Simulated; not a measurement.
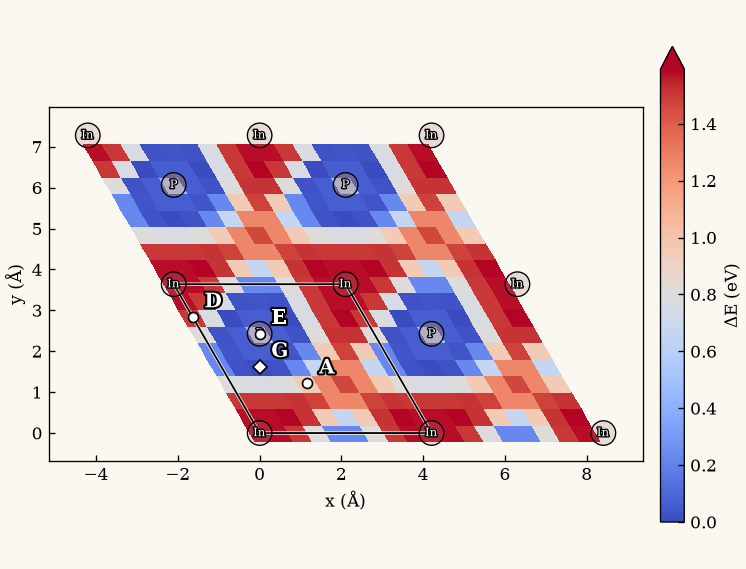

S on a two-dimensional sheet of InP of the honeycomb type (2 atoms of substrate and one adsorbate in a 1 × 1 cell). 
- S is moved over the surface cell; relaxed at each place: the height of the adsorbate's atoms; substrate rigid; the origin of the map has the adsorbate above In1.
- Places are given modulo a cell vector. The map is drawn in real space over the plane of the surface.
- The grid has 9 × 9 points; 19 points were computed and 62 follow by symmetry.
- All energies are given in eV relative to the lowest grid point.
- Energies and slopes of some neighbouring points disagree (a jump in structure or state, or too coarse a mesh). The magnetic moment jumps between some neighbouring points. With one adsorbate in each 1 × 1 cell, its nearest image is 4.2 Å away, so neighbouring adsorbates interact.
- Method: DFT PBE+D3(BJ), scalar-relativistic, plane waves, PAW. Settings: cutoff 420 eV, k-mesh 9×9×1, gaussian smearing 0.05 eV, spin-polarised.

In the figure: one coloured cell a grid point, labelled circles for the atoms of the top layer, the outline of one cell of the 2 × 2 shown, one colour for all values above the top of the scale, lettered points.

> Is E the lowest point of the computed grid?

No. E lies 0.47 eV above the lowest grid point, which is at (2/9, 4/9) of the cell vectors [nearest 1 In at 2.33 Å and 1 P at 2.33 Å].

> Rank the lettered points by energy, lowest first.

G (0.00 eV), E (0.47 eV), A (0.96 eV), D (1.50 eV).

PAW datasets: the set soft_1.

Timing: the run behind this (3 atoms in its input) took 28 min of wall time on one thread of Intel Xeon 6975P-C (Granite Rapids). Launch command: `dft run input.yaml --threads 1 --pin off --max-ram 3072MiB --backend cpu --events-out ev --progress --plain --runs-dir out`. The host was shared, and the program was a development build.
